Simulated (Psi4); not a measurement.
# Single-point calculation of C₄H₈

The run: single-point calculation of C₄H₈. Method and program: OMP2/6-31G*, RHF (Psi4 1.11).

A bond length was changed on purpose from its optimised value.

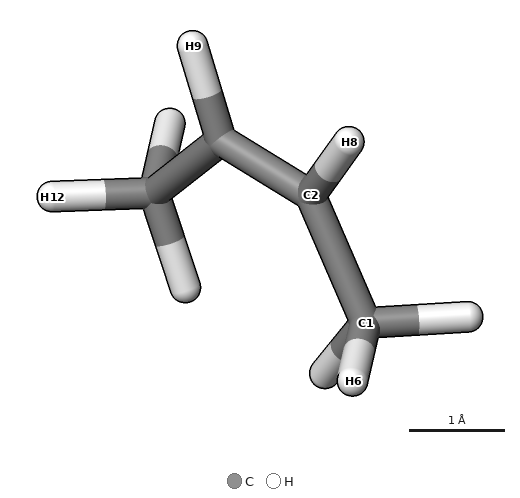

*The structure as given in the input (stick view, seen at a tilt; atoms are numbered from 1 in the order of the input).*

Bond lengths as drawn: C–C 1.33 to 1.49 Å and C–H 1.09 to 1.26 Å.

### Input file (c4h8.in)
```
memory 2200 MB

molecule {
  0 1
  C     -1.005771     1.402821    -0.022947
  C     -0.658311     0.240611     0.844013
  C      0.291919    -0.667899     0.641183
  C      1.244179    -0.748559    -0.503267
  H     -2.048201     1.342701    -0.352097
  H     -0.908301     2.342151     0.530903
  H     -0.378351     1.472331    -0.911537
  H     -1.261011     0.136351     1.743673
  H      0.398409    -1.450519     1.389303
  H      1.119850    -1.844880    -1.109860
  H      1.104579     0.052561    -1.229147
  H      2.279429    -0.704449    -0.149767
  symmetry c1
}

set basis 6-31G*
set reference rhf
set puream true
set e_convergence 1e-09
set d_convergence 1e-08
set scf_type pk
set num_frozen_docc 4

result, w = energy("omp2", return_wfn=True)
```

Hardware: 1 thread of Intel Xeon (Granite Rapids), 32 GiB of memory available, shared host.

Launch command:
```bash
psi4 -n 1 c4h8.in c4h8.out
```

### Log
```
Psi4 1.11 release

   => Loading Basis Set <=

    Name: 6-31G*
    Role: ORBITAL
    Keyword: BASIS

         ---------------------------------------------------------
                                   SCF
                              RHF Reference
                        1 Threads,   2098 MiB Core
         ---------------------------------------------------------

  ==> Geometry <==

    Molecular point group: c1
    Full point group: C1

    Geometry (in Angstrom), charge = 0, multiplicity = 1:

       Center              X                  Y                   Z               Mass
    ------------   -----------------  -----------------  -----------------  -----------------
         C           -0.983884619757     1.330036837164    -0.226622216726    12.000000000000
         C           -0.636424619757     0.167826837164     0.640337783274    12.000000000000
         C            0.313805380243    -0.740683162836     0.437507783274    12.000000000000
         C            1.266065380243    -0.821343162836    -0.706942216726    12.000000000000
         H           -2.026314619757     1.269916837164    -0.555772216726     1.007825032230
         H           -0.886414619757     2.269366837164     0.327227783274     1.007825032230
         H           -0.356464619757     1.399546837164    -1.115212216726     1.007825032230
         H           -1.239124619757     0.063566837164     1.539997783274     1.007825032230
         H            0.420295380243    -1.523303162836     1.185627783274     1.007825032230
         H            1.141736380243    -1.917664162836    -1.313535216726     1.007825032230
         H            1.126465380243    -0.020223162836    -1.432822216726     1.007825032230
         H            2.301315380243    -0.777233162836    -0.353442216726     1.007825032230

  Running in c1 symmetry.

  Rotational constants: A =      0.54366  B =      0.17047  C =      0.13684 [cm^-1]
  Rotational constants: A =  16298.48119  B =   5110.70653  C =   4102.32537 [MHz]
  Nuclear repulsion =  117.409394521326149

  Charge       = 0
  Multiplicity = 1
  Electrons    = 32
  Nalpha       = 16
  Nbeta        = 16

  ==> Algorithm <==

  SCF Algorithm Type is PK.
  DIIS enabled.
  MOM disabled.
  Fractional occupation disabled.
  Guess Type is SAD.
  Energy threshold   = 1.00e-09
  Density threshold  = 1.00e-08
  Integral threshold = 1.00e-12

  ==> Primary Basis <==

  Basis Set: 6-31G*
    Blend: 6-31G*
    Number of shells: 40
    Number of basis functions: 72
    Number of Cartesian functions: 76
    Spherical Harmonics?: true
    Max angular momentum: 2

  ==> Integral Setup <==

  Using in-core PK algorithm.
   Calculation information:
      Number of atoms:                  12
      Number of AO shells:              40
      Number of primitives:             92
      Number of atomic orbitals:        76
      Number of basis functions:        72

      Integral cutoff                 1.00e-12
      Number of threads:                 1

  Performing in-core PK
  Using 6909012 doubles for integral storage.
  We computed 324001 shell quartets total.
  Whereas there are 336610 unique shell quartets.

  ==> DiskJK: Disk-Based J/K Matrices <==

    J tasked:                  Yes
    K tasked:                  Yes
    wK tasked:                  No
    Memory [MiB]:             1573
    Schwarz Cutoff:          1E-12

  Minimum eigenvalue in the overlap matrix is 3.3464990274E-03.
  Reciprocal condition number of the overlap matrix is 6.6065370186E-04.
    Using symmetric orthogonalization.

  ==> Pre-Iterations <==

  SCF Guess: Superposition of Atomic Densities via on-the-fly atomic UHF (no occupation information).

   -------------------------
    Irrep   Nso     Nmo
   -------------------------
     A         72      72
   -------------------------
    Total      72      72
   -------------------------

  ==> Iterations <==

                        Total Energy        Delta E     RMS |[F,P]|

   @RHF iter SAD:  -155.15887624645615   -1.55159e+02   0.00000e+00
   @RHF iter   1:  -155.98621552575074   -8.27339e-01   5.27810e-03 ADIIS/DIIS
   @RHF iter   2:  -156.07745053197291   -9.12350e-02   2.20801e-03 ADIIS/DIIS
   @RHF iter   3:  -156.09112635959610   -1.36758e-02   4.43506e-04 ADIIS/DIIS
   @RHF iter   4:  -156.09227297566568   -1.14662e-03   5.46381e-05 DIIS
   @RHF iter   5:  -156.09229110743857   -1.81318e-05   1.20011e-05 DIIS
   @RHF iter   6:  -156.09229181287427   -7.05436e-07   3.01812e-06 DIIS
   @RHF iter   7:  -156.09229185126597   -3.83917e-08   9.81710e-07 DIIS
   @RHF iter   8:  -156.09229185580767   -4.54170e-09   2.85067e-07 DIIS
   @RHF iter   9:  -156.09229185628610   -4.78423e-10   1.27575e-07 DIIS
   @RHF iter  10:  -156.09229185636246   -7.63691e-11   3.21112e-08 DIIS
   @RHF iter  11:  -156.09229185637173   -9.26548e-12   9.81578e-09 DIIS
  Energy and wave function converged.

  ==> Post-Iterations <==

    Orbital Energies [Eh]
    ---------------------

    Doubly Occupied:

       1A    -11.232343     2A    -11.221602     3A    -11.219936
       4A    -11.214242     5A     -1.076561     6A     -0.973469
       7A     -0.886699     8A     -0.716906     9A     -0.650556
      10A     -0.572033    11A     -0.566565    12A     -0.543963
      13A     -0.524537    14A     -0.501767    15A     -0.471952
      16A     -0.337845

    Virtual:

      17A      0.190603    18A      0.237201    19A      0.263138
      20A      0.277662    21A      0.306188    22A      0.323419
      23A      0.340536    24A      0.343222    25A      0.384379
      26A      0.401326    27A      0.488554    28A      0.652417
      29A      0.695951    30A      0.707408    31A      0.737776
      32A      0.843518    33A      0.851107    34A      0.853119
      35A      0.882650    36A      0.915851    37A      0.938648
      38A      0.968459    39A      1.028715    40A      1.068423
      41A      1.090976    42A      1.149560    43A      1.157796
      44A      1.169007    45A      1.189031    46A      1.204689
      47A      1.229862    48A      1.275173    49A      1.384870
      50A      1.489628    51A      1.510773    52A      1.633488
      53A      1.745054    54A      1.811762    55A      1.847618
      56A      2.052662    57A      2.089804    58A      2.172297
      59A      2.259688    60A      2.316353    61A      2.349759
      62A      2.400938    63A      2.429874    64A      2.546595
      65A      2.622698    66A      2.657997    67A      2.766097
      68A      2.851841    69A      2.857545    70A      2.864832
      71A      3.194505    72A      3.384527

    Final Occupation by Irrep:
              A
    DOCC [    16 ]
    NA   [    16 ]
    NB   [    16 ]

  @RHF Final Energy:  -156.09229185637173

   => Energetics <=

    Nuclear Repulsion Energy =            117.4093945213261492
    One-Electron Energy =                -441.5814182536463477
    Two-Electron Energy =                 168.0797318759484824
    Total Energy =                       -156.0922918563717303

Computation Completed

Properties will be evaluated at   0.000000,   0.000000,   0.000000 [a0]

Properties computed using the SCF density matrix

 Multipole Moments:

 ------------------------------------------------------------------------------------
     Multipole            Electronic (a.u.)      Nuclear  (a.u.)        Total (a.u.)
 ------------------------------------------------------------------------------------

 L = 1.  Multiply by 2.5417464519 to convert [e a0] to [Debye]
 Dipole X            :         -0.4486081            0.4513860            0.0027778
 Dipole Y            :         -0.6221437            0.7162020            0.0940583
 Dipole Z            :          1.6085887           -1.6105076           -0.0019189
 Magnitude           :                                                    0.0941189

 ------------------------------------------------------------------------------------

	total time  =          1 seconds =       0.02 minutes
  Constructing Basis Sets for DFOCC...

   => Loading Basis Set <=

    Name: (6-31G* AUX)
    Role: JKFIT
    Keyword: DF_BASIS_SCF

   => Loading Basis Set <=

    Name: (6-31G* AUX)
    Role: RIFIT
    Keyword: DF_BASIS_CC

  Module DFOCC Options:
  ----------------------------------------------------------------------------
  ACTIVE                        => (empty)
  BASIS_RELATIVISTIC            => (empty)
  BENCH                         => (empty)
  CC_DIIS_MAX_VECS              => (empty)
  CC_DIIS_MIN_VECS              => (empty)
  CC_LAMBDA                     => (empty)
  CC_MAXITER                    => (empty)
  CC_TYPE                       => (empty)
  CHOLESKY                      => FALSE           !
  CHOLESKY_TOLERANCE            => (empty)
  CI_TYPE                       => (empty)
  COMPUT_S2                     => (empty)
  CUBEPROP_BASIS_FUNCTIONS      => (empty)
  CUBEPROP_FILEPATH             => (empty)
  CUBEPROP_ISOCONTOUR_THRESHOLD => (empty)
  CUBEPROP_ORBITALS             => (empty)
  CUBEPROP_TASKS                => (empty)
  CUBIC_BASIS_TOLERANCE         => (empty)
  CUBIC_BLOCK_MAX_POINTS        => (empty)
  CUBIC_GRID_OVERAGE            => (empty)
  CUBIC_GRID_SPACING            => (empty)
  CUTOFF                        => (empty)
  DDX                           => (empty)
  DEBUG                         => (empty)
  DERTYPE                       => (empty)
  DF_BASIS_CC                   => (empty)
  DIE_IF_NOT_CONVERGED          => (empty)
  DKH_ORDER                     => (empty)
  DOCC                          => (empty)
  DO_DIIS                       => (empty)
  DO_LEVEL_SHIFT                => (empty)
  DO_SCS                        => FALSE           !
  DO_SOS                        => FALSE           !
  E3_SCALE                      => (empty)
  EKT_IP                        => (empty)
  EXTERNAL_POTENTIAL_SYMMETRY   => (empty)
  E_CONVERGENCE                 => 1e-09           !
  FREEZE_CORE                   => (empty)
  FREEZE_CORE_POLICY            => (empty)
  FROZEN_DOCC                   => (empty)
  FROZEN_UOCC                   => (empty)
  HESS_TYPE                     => (empty)
  INTEGRAL_CUTOFF               => (empty)
  INTEGRAL_PACKAGE              => (empty)
  LEVEL_SHIFT                   => (empty)
  LINEQ_SOLVER                  => (empty)
  LITERAL_CFOUR                 => (empty)
  LS_THC_BASIS_TOLERANCE        => (empty)
  LS_THC_DF                     => (empty)
  LS_THC_PRUNING_SCHEME         => (empty)
  LS_THC_RADIAL_POINTS          => (empty)
  LS_THC_SPHERICAL_POINTS       => (empty)
  LS_THC_S_EPSILON              => (empty)
  LS_THC_WEIGHTS_TOLERANCE      => (empty)
  MAT_NUM_COLUMN_PRINT          => (empty)
  MAX_MOGRAD_CONVERGENCE        => (empty)
  MAX_RADIAL_MOMENT             => (empty)
  MBIS_D_CONVERGENCE            => (empty)
  MBIS_MAXITER                  => (empty)
  MBIS_PRUNING_SCHEME           => (empty)
  MBIS_RADIAL_POINTS            => (empty)
  MBIS_SPHERICAL_POINTS         => (empty)
  MOLDEN_WITH_VIRTUAL           => (empty)
  MOLDEN_WRITE                  => (empty)
  MO_DIIS_NUM_VECS              => (empty)
  MO_MAXITER                    => (empty)
  MO_STEP_MAX                   => (empty)
  MP2_AMP_TYPE                  => (empty)
  MP2_OS_SCALE                  => (empty)
  MP2_SOS_SCALE                 => (empty)
  MP2_SOS_SCALE2                => (empty)
  MP2_SS_SCALE                  => (empty)
  MP2_TYPE                      => (empty)
  MP_TYPE                       => (empty)
  NAT_ORBS                      => FALSE           !
  NUM_FROZEN_DOCC               => 4               !
  NUM_FROZEN_UOCC               => (empty)
  NUM_GPUS                      => (empty)
  OCC_ORBS_PRINT                => (empty)
  OEPROP                        => (empty)
  OO_SCALE                      => (empty)
  OPT_METHOD                    => (empty)
  ORBITAL_OPTIMIZER_PACKAGE     => (empty)
  ORB_OPT                       => TRUE            !
  ORB_RESP_SOLVER               => (empty)
  ORTH_TYPE                     => (empty)
  PARENT_SYMMETRY               => (empty)
  PCG_BETA_TYPE                 => (empty)
  PCG_CONVERGENCE               => (empty)
  PCG_MAXITER                   => (empty)
  PCM                           => (empty)
  PE                            => (empty)
  PPL_TYPE                      => (empty)
  PRINT                         => (empty)
  PRINT_NOONS                   => (empty)
  PROPERTIES                    => (empty)
  PROPERTIES_ORIGIN             => (empty)
  PUREAM                        => TRUE            !
  QCHF                          => (empty)
  QC_MODULE                     => (empty)
  RAS1                          => (empty)
  RAS2                          => (empty)
  RAS3                          => (empty)
  RAS4                          => (empty)
  READ_SCF_3INDEX               => (empty)
  REGULARIZATION                => (empty)
  REG_PARAM                     => (empty)
  RELATIVISTIC                  => (empty)
  REMP_A                        => (empty)
  RESTRICTED_DOCC               => (empty)
  RESTRICTED_UOCC               => (empty)
  RMS_MOGRAD_CONVERGENCE        => (empty)
  R_CONVERGENCE                 => (empty)
  SCF_TYPE                      => PK              !
  SCREENING                     => (empty)
  SCS_TYPE                      => (empty)
  SOCC                          => (empty)
  SOS_TYPE                      => (empty)
  TRIPLES_IABC_TYPE             => (empty)
  WFN                           => (empty)
  WFN_TYPE                      => DF-OMP2         !
  WRITER_FILE_LABEL             => (empty)
  ZORA_BASIS_TOLERANCE          => (empty)
  ZORA_NR_DEBUG                 => (empty)
  ZORA_PRUNING_SCHEME           => (empty)
  ZORA_RADIAL_POINTS            => (empty)
  ZORA_SPHERICAL_POINTS         => (empty)

	Warning: cc_lambda option is changed to TRUE
	For this residual convergence, default PCG convergence is:     1.00e-07
	For this energy convergence, default RMS orbital gradient is:     3.16e-07
	For this energy convergence, default MAX orbital gradient is:     2.00e-06

 ==============================================================================
 ==============================================================================
 ==============================================================================

                      DF-OMP2 (DF-OO-MP2)

 ==============================================================================
 ==============================================================================
 ==============================================================================

	MO Hessian type is changed to 'HF'
	MO spaces...

	 FC   OCC   VIR   FV
	----------------------
	  4   12    56    0
	Number of basis functions in the DF-HF basis: 464
	Number of basis functions in the DF-CC basis: 336

	Minimum required memory for amplitudes:     10.34 MB

	Computing DF-MP2 energy using SCF MOs (Canonical DF-MP2)...
	=======================================================================
	Nuclear Repulsion Energy (a.u.)    :   117.40939452132615
	DF-HF Energy (a.u.)                :  -156.09229185637173
	REF Energy (a.u.)                  :  -156.09229185637173
	DF-MP2 Correlation Energy (a.u.)   :    -0.51273084378773
	DF-MP2 Total Energy (a.u.)         :  -156.60502270015945
	=======================================================================

	Number of independent-pairs: 944

 ==============================================================================
 ================ Performing DF-OMP2 iterations... ============================
 ==============================================================================
	            Minimizing DF-MP2-L Functional
	            ------------------------------
 Iter       E_total           DE           RMS MO Grad      MAX MO Grad      RMS T2
 ----    ---------------    ----------     -----------      -----------     ----------
	successfully fired up coupled DIIS...
   1     -156.6101248465     -5.10e-03       2.59e-04         2.64e-03        1.44e-05
   2     -156.6101691984     -4.44e-05       1.56e-04         2.14e-03        1.24e-06
   3     -156.6101912110     -2.20e-05       1.33e-04         1.69e-03        1.43e-07
   4     -156.6102395966     -4.84e-05       6.83e-05         8.37e-04        2.61e-07
   5     -156.6102543332     -1.47e-05       3.78e-05         4.73e-04        5.50e-08
   6     -156.6102579923     -3.66e-06       2.21e-05         3.25e-04        1.02e-07
   7     -156.6102594376     -1.45e-06       1.23e-05         1.93e-04        2.74e-08
   8     -156.6102597160     -2.78e-07       8.85e-06         1.49e-04        2.42e-08
   9     -156.6102599381     -2.22e-07       4.63e-06         8.35e-05        1.00e-08
  10     -156.6102599711     -3.30e-08       3.73e-06         6.52e-05        5.52e-09
  11     -156.6102600205     -4.93e-08       1.51e-06         2.23e-05        4.05e-09
  12     -156.6102600250     -4.52e-09       1.06e-06         1.38e-05        1.94e-09
  13     -156.6102600280     -3.04e-09       5.15e-07         6.78e-06        1.77e-09
  14     -156.6102600286     -5.77e-10       3.37e-07         5.65e-06        5.32e-10
  15     -156.6102600288     -2.52e-10       2.03e-07         3.64e-06        6.91e-10
  16     -156.6102600289     -1.10e-10       1.11e-07         1.78e-06        2.06e-10
  17     -156.6102600290     -2.58e-11       7.20e-08         1.28e-06        9.22e-11
  18     -156.6102600290     -1.55e-11       3.49e-08         6.10e-07        7.15e-11
  19     -156.6102600290     -2.81e-12       1.97e-08         3.32e-07        4.95e-11
  20     -156.6102600290     -9.95e-13       1.20e-08         1.82e-07        5.03e-11

 ==============================================================================
 ======================== DF-OMP2 ITERATIONS ARE CONVERGED ====================
 ==============================================================================

	Computing MP2 energy using optimized MOs...
	=======================================================================
	Nuclear Repulsion Energy (a.u.)    :   117.40939452132615
	DF-HF Energy (a.u.)                :  -156.09229185637173
	REF Energy (a.u.)                  :  -156.08681867647306
	DF-MP2 Correlation Energy (a.u.)   :    -0.51796817262195
	DF-MP2 Total Energy (a.u.)         :  -156.61026002899368
	=======================================================================

	=======================================================================
	================ DF-OMP2 FINAL RESULTS ================================
	=======================================================================
	Nuclear Repulsion Energy (a.u.)    :   117.40939452132615
	DF-HF Energy (a.u.)                :  -156.09229185637173
	REF Energy (a.u.)                  :  -156.08681867647306
	DF-OMP2 Correlation Energy (a.u.)  :    -0.51796817261749
	Edfomp2 - Eref (a.u.)              :    -0.52344135251616
	DF-OMP2 Total Energy (a.u.)        :  -156.61026002898922
	=======================================================================

	total time  =          4 seconds =       0.07 minutes

    Psi4 run time: 0:00:05.48
```

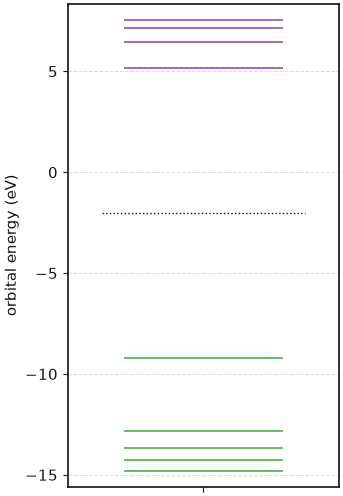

*Orbital energies near the frontier (SCF reference); the dotted line parts filled from empty levels, and levels within 0.02 eV of each other stand side by side.*

Highest filled −9.19 eV, lowest empty 5.19 eV, 14.38 eV apart.

### Results in brief

```tsv
quantity	value
outcome	converged
total energy	−156.610260 hartree
SCF energy	−156.092292 hartree
MP2 energy	−156.605023 hartree
correlation energy	−0.517968 hartree
basis functions	72
HOMO of the SCF reference	−9.19 eV
LUMO of the SCF reference	5.19 eV
wall time	6.3 s
peak memory	0.28 GiB
```
